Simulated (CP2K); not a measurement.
**Core excitations of hydroxide trihydrate**

Aim: the absorption lines of gas-phase hydroxide trihydrate (O K edge), atom by atom, and how they depend on functional, basis and the core-level correction.

Method: linear-response TDDFT with core-valence separation, all-electron GAPW, in CP2K 2026.2.

## (1) Set-up

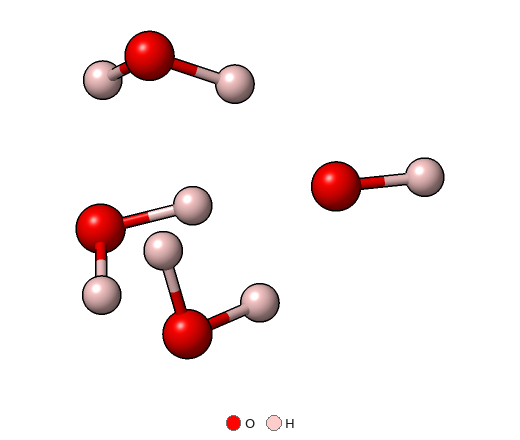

The starting structure, seen tilted (oxygen red, hydrogen pink).

Bond lengths: O1–H5 0.980 Å, O2–H6 1.002 Å, O2–H7 0.979 Å, O3–H8 1.002 Å, O3–H9 0.979 Å, O4–H10 0.979 Å, O4–H11 1.002 Å. Angles: H6–O2–H7 95.9°, H8–O3–H9 95.9°, H10–O4–H11 95.9°.

## (2) Geometry

The start structure is a rough guess, built from the bonding pattern.

File run.inp:

```
&GLOBAL
  PROJECT mol
  RUN_TYPE GEO_OPT
  PRINT_LEVEL LOW
  PREFERRED_DIAG_LIBRARY SCALAPACK
&END GLOBAL
&MOTION
  &GEO_OPT
    OPTIMIZER BFGS
    MAX_ITER 160
    MAX_FORCE 1.0E-3
    RMS_FORCE 6.0E-4
    MAX_DR 2.0E-2
    RMS_DR 1.0E-2
  &END GEO_OPT
&END MOTION
&FORCE_EVAL
  &DFT
    BASIS_SET_FILE_NAME BASIS_MOLOPT_UZH
    POTENTIAL_FILE_NAME POTENTIAL_UZH
    CHARGE -1
    &MGRID
      CUTOFF 320
      REL_CUTOFF 40
    &END MGRID
    &POISSON
      PERIODIC NONE
      PSOLVER WAVELET
    &END POISSON
    &SCF
      EPS_SCF 1.0E-6
      MAX_SCF 60
    &END SCF
    &XC
      &XC_FUNCTIONAL PBE
      &END XC_FUNCTIONAL
    &END XC
  &END DFT
  &SUBSYS
    &CELL
      ABC 11 11 11
      PERIODIC NONE
    &END CELL
    &TOPOLOGY
      &CENTER_COORDINATES
      &END CENTER_COORDINATES
    &END TOPOLOGY
    &COORD
      O    -0.372500   -1.367500   -0.316900
      O    -0.989000    0.636000    1.409800
      O     1.775100    0.103900    0.456500
      O    -0.283700    1.104000   -1.439000
      H    -0.624100   -2.290600   -0.530800
      H    -1.037200   -0.203000    0.864000
      H    -0.019200    0.615700    1.540000
      H     1.158100   -0.665900    0.280700
      H     1.499500    0.632900   -0.319400
      H    -0.779300    1.324300   -0.624300
      H    -0.327700    0.110000   -1.320600
    &END COORD
    &KIND O
      BASIS_SET TZV2P-MOLOPT-PBE-GTH-q6
      POTENTIAL GTH-PBE-q6
    &END KIND
    &KIND H
      BASIS_SET TZV2P-MOLOPT-PBE-GTH-q1
      POTENTIAL GTH-PBE-q1
    &END KIND
  &END SUBSYS
&END FORCE_EVAL
```

The run is started by

```console
> OMP_NUM_THREADS=2 cp2k.psmp -i run.inp -o run.out
```

Numbers of over 12 decimals in the logs are rounded to 6 here.

The program printed:

```text
 [... set-up and first SCF ...]
    15 DIIS/Diag.  0.40E-06    0.7     0.00000025       -68.3610840920 -4.41E-12
  *** SCF run converged in    15 steps ***
  Electronic density on regular grids:        -32.0000000004       -0.0000000004
  Core density on regular grids:               30.9999999990       -0.0000000010
  Total charge density on r-space grids:       -1.0000000014
  Total charge density g-space grids:          -1.0000000014
  Overlap energy of the core charge distribution:               8.35458e-08
[...]
Total charge density on r-space grids:       -0.9999996651
  Total charge density g-space grids:          -0.9999996651
  Overlap energy of the core charge distribution:               8.39981e-08
  Self energy of the core charge distribution:               -176.010792
  Core Hamiltonian energy:                                     51.193413
  Hartree energy:                                              73.236480
  Exchange-correlation energy:                                -16.784219
  Total energy:                                               -68.365118
 ENERGY| Total FORCE_EVAL ( QS ) energy [hartree]            -68.365118
```

Elapsed: 2 min, on 2 threads of Arm Neoverse V2, shared host; peak memory 0.8 GiB.

The optimisation converged. Bond lengths (Å): O–H 0.968 to 1.018.

## (3) O K edge, PBEh(45%), aug-cc-pVDZ

These atoms are excited: O1 (bonded to H, takes 3 H bonds), O2 (bonded to 2 H, gives 2 H bonds, takes 1), O3 (bonded to 2 H, gives 2 H bonds, takes 1) and O4 (bonded to 2 H, gives 2 H bonds, takes 1).

File run.inp:

```
&GLOBAL
  PROJECT mol
  RUN_TYPE ENERGY
  PRINT_LEVEL LOW
  PREFERRED_DIAG_LIBRARY SCALAPACK
&END GLOBAL
&FORCE_EVAL
  &DFT
    BASIS_SET_FILE_NAME EMSL_BASIS_SETS
    POTENTIAL_FILE_NAME POTENTIAL
    AUTO_BASIS RI_XAS MEDIUM
    CHARGE -1
    &MGRID
      CUTOFF 300
      REL_CUTOFF 50
      NGRIDS 5
    &END MGRID
    &QS
      METHOD GAPW
    &END QS
    &POISSON
      PERIODIC NONE
      PSOLVER WAVELET
    &END POISSON
    &SCF
      SCF_GUESS ATOMIC
      EPS_SCF 1.0E-07
      MAX_SCF 60
    &END SCF
    &XC
      &XC_FUNCTIONAL
        &HYB_GGA_XC_PBEH
          _BETA 0.45
        &END HYB_GGA_XC_PBEH
      &END XC_FUNCTIONAL
      &HF
        FRACTION 0.45
        &MEMORY
          MAX_MEMORY 4800
        &END MEMORY
      &END HF
    &END XC
    &XAS_TDP
      &DONOR_STATES
        DEFINE_EXCITED BY_INDEX
        ATOM_LIST 1 2 3 4
        STATE_TYPES 1s 1s 1s 1s
        N_SEARCH 4
        LOCALIZE
      &END DONOR_STATES
      TAMM_DANCOFF T
      N_EXCITED 24
      GRID O 150 200
      &KERNEL
        RI_REGION 3
        &XC_FUNCTIONAL
          &HYB_GGA_XC_PBEH
            _BETA 0.45
          &END HYB_GGA_XC_PBEH
        &END XC_FUNCTIONAL
        &EXACT_EXCHANGE
          FRACTION 0.45
        &END EXACT_EXCHANGE
      &END KERNEL
    &END XAS_TDP
    &LOCALIZE
    &END LOCALIZE
  &END DFT
  &SUBSYS
    &CELL
      ABC 12 12 12
      PERIODIC NONE
    &END CELL
    &TOPOLOGY
      &CENTER_COORDINATES
      &END CENTER_COORDINATES
    &END TOPOLOGY
    &COORD
      O    -0.365130   -1.327942   -0.320876
      O    -1.007536    0.590681    1.421114
      O     1.754153    0.040085    0.417882
      O    -0.273481    1.054347   -1.431180
      H    -0.612225   -2.238757   -0.537926
      H    -0.990924   -0.246155    0.848192
      H    -0.041423    0.702716    1.531392
      H     1.084706   -0.693926    0.202813
      H     1.488896    0.679132   -0.274067
      H    -0.688700    1.383763   -0.609144
      H    -0.348335    0.056056   -1.248200
    &END COORD
    &KIND O
      BASIS_SET aug-cc-pVDZ
      POTENTIAL ALL
    &END KIND
    &KIND H
      BASIS_SET aug-cc-pVDZ
      POTENTIAL ALL
    &END KIND
  &END SUBSYS
&END FORCE_EVAL
```

The program printed:

```text
[banner, memory and clock lines left out]
 [... set-up lines ...]
 [... banner ...]
 TOTAL NUMBERS AND MAXIMUM NUMBERS
  Total number of            - Atomic kinds:                                   2
                             - Atoms:                                         11
                             - Shell sets:                                    67
                             - Shells:                                        71
                             - Primitive Cartesian functions:                117
                             - Cartesian basis functions:                    163
                             - Spherical basis functions:                    155
  Maximum angular momentum of the orbital basis functions:                     2
 SCF PARAMETERS         Density guess:                                    ATOMIC
                        max_scf:                                              60
                        max_scf_history:                                       0
                        max_diis:                                              4
                        eps_scf:                                        1.00E-07
                        eps_scf_history:                                0.00E+00
                        eps_diis:                                       1.00E-01
                        eps_eigval:                                     1.00E-05
                        level_shift [a.u.]:                             0.000000
                        Mixing method:                           DIRECT_P_MIXING
                        No outer SCF
 Extrapolation method: initial_guess
 Number of electrons:                                                         40
 Number of occupied orbitals:                                                 20
 Number of molecular orbitals:                                                20
 Number of orbital functions:                                                155
 Number of independent orbital functions:                                    155
 SCF WAVEFUNCTION OPTIMIZATION
  Step     Update method      Time    Convergence         Total energy    Change
     1 P_Mix/Diag. 0.40E+00    6.4     0.40684702      -309.2361398900 -3.09E+02
     2 P_Mix/Diag. 0.40E+00    1.9     0.25490668      -307.3992694643  1.84E+00
     3 P_Mix/Diag. 0.40E+00    2.0     0.15963775      -306.3643969926  1.03E+00
     4 P_Mix/Diag. 0.40E+00    1.9     0.09967086      -305.7691652066  5.95E-01
     5 DIIS/Diag.  0.48E-02    1.9     0.06548127      -305.4217081062  3.47E-01
     6 DIIS/Diag.  0.11E-02    1.9     0.00169179      -304.9152035958  5.07E-01
     7 DIIS/Diag.  0.11E-02    1.8     0.00094723      -304.9152087083 -5.11E-06
     8 DIIS/Diag.  0.73E-03    1.8     0.00038000      -304.9152097452 -1.04E-06
     9 DIIS/Diag.  0.75E-04    1.9     0.00005129      -304.9152108771 -1.13E-06
    10 DIIS/Diag.  0.17E-04    1.8     0.00001033      -304.9152108952 -1.81E-08
    11 DIIS/Diag.  0.18E-04    1.9     0.00000512      -304.9152108954 -2.26E-10
    12 DIIS/Diag.  0.54E-05    1.8     0.00000205      -304.9152108956 -2.21E-10
    13 DIIS/Diag.  0.29E-05    1.8     0.00000094      -304.9152108956 -1.20E-11
    14 DIIS/Diag.  0.87E-06    1.8     0.00000027      -304.9152108956 -2.39E-12
    15 DIIS/Diag.  0.23E-06    1.8     0.00000009      -304.9152108956 -2.84E-13
  *** SCF run converged in    15 steps ***
  Electronic density on regular grids:        -32.5317114915        7.4682885085
  Core density on regular grids:               39.0000000000       -0.0000000000
  Hard and soft densities (Lebedev):         -138.6321031760     -131.1638136349
  Total Rho_soft + Rho1_hard - Rho1_soft      -40.0000010326
  Total charge density (r-space):              -1.0000010326
  Total Rho_soft + Rho0_soft (g-space):        -1.0000011275
  Overlap energy of the core charge distribution:               1.40886e-07
  Self energy of the core charge distribution:               -301.513799
  Core Hamiltonian energy:                                    -22.249099
  Hartree energy:                                              87.944094
  Exchange-correlation energy:                                -10.086120
  Hartree-Fock Exchange energy:                               -15.983238
  GAPW| Exc from hard and soft atomic rho1:                   -10.771308
  GAPW| local Eh = 1 center integrals:                        -32.255741
  Total energy:                                              -304.915211
  !===========================================================================!
  !                              XAS TDP                                      !
  !    Starting TDDFPT driven X-rays absorption spectroscopy calculations     !
  !===========================================================================!
  # Create and initialize the XAS_TDP environment
 LOCALIZE| The spread relative to a set of orbitals is computed
 LOCALIZE| Orbitals to be localized: Those with index between          1 and        4
 LOCALIZE| Spread defined by the Berry phase operator
 LOCALIZE| Optimal unitary transformation generated by Jacobi algorithm
  XAS_TDP| Reference calculation: Restricted Closed-Shell Kohn-Sham
  XAS_TDP| Tamm-Dancoff Approximation (TDA): On
  XAS_TDP| Transition Dipole Representation: VELOCITY
  XAS_TDP| EPS_PGF_XAS: 1.0E-05 (= EPS_PGF_ORB)
  XAS_TDP| EPS_FILTER: 1.0E-10
  XAS_TDP| Radial Grid(s) Info: Kind,  na,  nr
                                   O, 150, 200
  XAS_TDP| RI Region's Radius:  3.00 Ang
  XAS_TDP| XC Kernel Functional(s) used for the kernel:
 [... set-up lines ...]
  XAS_TDP| Exact Exchange Kernel: Yes
  EXACT_EXCHANGE| Scale: 0.450
  EXACT_EXCHANGE| Potential : Coulomb
  EXACT_EXCHANGE| EPS_SCREENING: 1.0E-08
  XAS_TDP| Overlap matrix occupation:  1.00
  # Localizing core orbitals for better identification
    Spread Functional     sum_in -w_i ln(|z_in|^2)    sum_in w_i(1-|z_in|^2)
                          sum_in w_i(1-|z_in|^2)/n
    Initial Spread (Berry) :                 0.2139133318        0.2137670245
                                             0.0534417561
    Localization by iterative Jacobi rotation
    Localization  for spin   1 converged in      2 iterations
    Spread Functional     sum_in -w_i ln(|z_in|^2)    sum_in w_i(1-|z_in|^2)
                          sum_in w_i(1-|z_in|^2)/n
    Total Spread (Berry) :                   0.2138934908        0.2137472107
                                             0.0534368027
  # Diagonalize localized MOs wrt the KS matrix in the subspace of each excited
    atom for better donor state identification.
  # Assign the relevant subset of the    4  lowest energy MOs to excited atoms
                    Associated    Associated        Distance to   MO spread (Ang^2)
  Spin  MO index    atom index     atom kind    MO center (Ang)   -w_i ln(|z_ij|^2)
     1         1             2             O          1.041E-04           1.497E-02
     1         2             4             O          1.033E-04           1.497E-02
     1         3             3             O          1.031E-04           1.498E-02
     1         4             1             O          7.003E-05           1.497E-02
  # Integrating the xc kernel on the atomic grids ...
      Excited atom, natoms in RI_REGION:
                 1                   11
                 2                    9
                 3                   10
                 4                   10
  # Computing the RI 3-center Coulomb integrals ...
  # Computing the RI 3-center Exchange integrals for batch    1(/   2) of 2 atoms of kind: O
  # Start of calculations for donor state of type 1s for atom   2 of kind O
    The following localized MO(s) have been associated with the donor state(s)
    based on the overlap with the components of a minimal STO basis:
                                             Spin   MO index     overlap(sum)
                                                1          1          0.99745
    The next best overlap for spin 1 is 0.00000 for MO with index    1
    Mulliken population analysis retricted to the associated MO(s) yields:
                                                  Spin  MO index     charge
                                                     1         1      0.998
    Calculations done:
    First singlet XAS excitation energy (eV):                529.306845
  # Start of calculations for donor state of type 1s for atom   3 of kind O
    The following localized MO(s) have been associated with the donor state(s)
    based on the overlap with the components of a minimal STO basis:
                                             Spin   MO index     overlap(sum)
                                                1          3          0.99741
    The next best overlap for spin 1 is 0.00000 for MO with index    1
    Mulliken population analysis retricted to the associated MO(s) yields:
                                                  Spin  MO index     charge
                                                     1         3      0.998
    Calculations done:
    First singlet XAS excitation energy (eV):                529.193158
  # Computing the RI 3-center Exchange integrals for batch    2(/   2) of 2 atoms of kind: O
  # Start of calculations for donor state of type 1s for atom   1 of kind O
    The following localized MO(s) have been associated with the donor state(s)
    based on the overlap with the components of a minimal STO basis:
                                             Spin   MO index     overlap(sum)
                                                1          4          0.99742
    The next best overlap for spin 1 is 0.00000 for MO with index    1
    Mulliken population analysis retricted to the associated MO(s) yields:
                                                  Spin  MO index     charge
                                                     1         4      0.998
    Calculations done:
    First singlet XAS excitation energy (eV):                527.293143
  # Start of calculations for donor state of type 1s for atom   4 of kind O
    The following localized MO(s) have been associated with the donor state(s)
    based on the overlap with the components of a minimal STO basis:
                                             Spin   MO index     overlap(sum)
                                                1          2          0.99742
    The next best overlap for spin 1 is 0.00000 for MO with index    1
    Mulliken population analysis retricted to the associated MO(s) yields:
                                                  Spin  MO index     charge
                                                     1         2      0.998
    Calculations done:
    First singlet XAS excitation energy (eV):                529.240665
  !===========================================================================!
  !     End of TDDFPT driven X-rays absorption spectroscopy calculations      !
  !===========================================================================!
 ENERGY| Total FORCE_EVAL ( QS ) energy [hartree]           -304.915211
```

Elapsed: 49 s, on 2 threads; peak memory 1.4 GiB; 84 s of CPU time.

155 basis functions. The leading line of an atom is its first one with 35 % of the strongest within 2.5 eV of its lowest line over the strength cut. The first lines with a strength over 0.0015, states within 0.01 eV together:

| atom | energy (eV) | states | strength, one atom |
| --- | --- | --- | --- |
| O1 (bonded to H, takes 3 H bonds) | 527.29 | 1 | 0.0090 |
|  | 528.67 | 1 | 0.0023 |
|  | 528.89 | 2 | 0.0099 |
|  | 530.22 | 1 | 0.0115 |
|  | 531.66 | 1 | 0.0104 |
|  | 531.67 | 1 | 0.0101 |
|  | 532.04 | 1 | 0.0058 |
| O2 (bonded to 2 H, gives 2 H bonds, takes 1) | 529.31 | 1 | 0.0023 |
|  | 530.11 | 1 | 0.0035 |
|  | 530.34 | 1 | 0.0046 |
|  | 530.49 | 1 | 0.0033 |
|  | 532.08 | 1 | 0.0183 |
|  | 532.87 | 1 | 0.0089 |
|  | 533.13 | 1 | 0.0200 |
| O3 (bonded to 2 H, gives 2 H bonds, takes 1) | 529.19 | 1 | 0.0019 |
|  | 529.95 | 1 | 0.0031 |
|  | 530.18 | 1 | 0.0045 |
|  | 530.33 | 1 | 0.0031 |
|  | 532.04 | 1 | 0.0182 |
|  | 532.72 | 1 | 0.0092 |
|  | 533.04 | 1 | 0.0181 |
| O4 (bonded to 2 H, gives 2 H bonds, takes 1) | 529.24 | 1 | 0.0024 |
|  | 530.03 | 1 | 0.0033 |
|  | 530.28 | 1 | 0.0045 |
|  | 530.41 | 1 | 0.0032 |
|  | 532.01 | 1 | 0.0187 |
|  | 532.84 | 1 | 0.0083 |
|  | 533.11 | 1 | 0.0178 |

On this uncorrected scale the thresholds (GW2X ionisation energy less its shift, from the run below) lie at O1 526.1, O2 527.7, O3 527.5 and O4 527.6 eV; lines above them are discretised continuum.

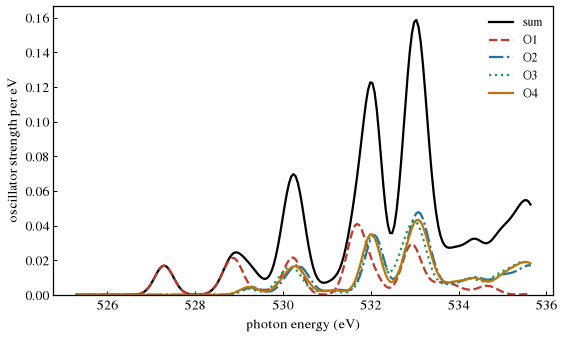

The O K spectrum of all atoms, Gaussian full width 0.5 eV.

[end of part 1 of 2]

[Banner, clock and machine lines of the logs are left out without a mark of their own.]

[Logs are printed without paths, hosts, clocks, repeated set-up lines and the standing remarks that a program may print on its own settings, such as how far it seeks lower states.]

[Hosts, paths, dates, database ids (printed as entryN), source tags and the programs' standing remarks are cut or masked in the printed files.]
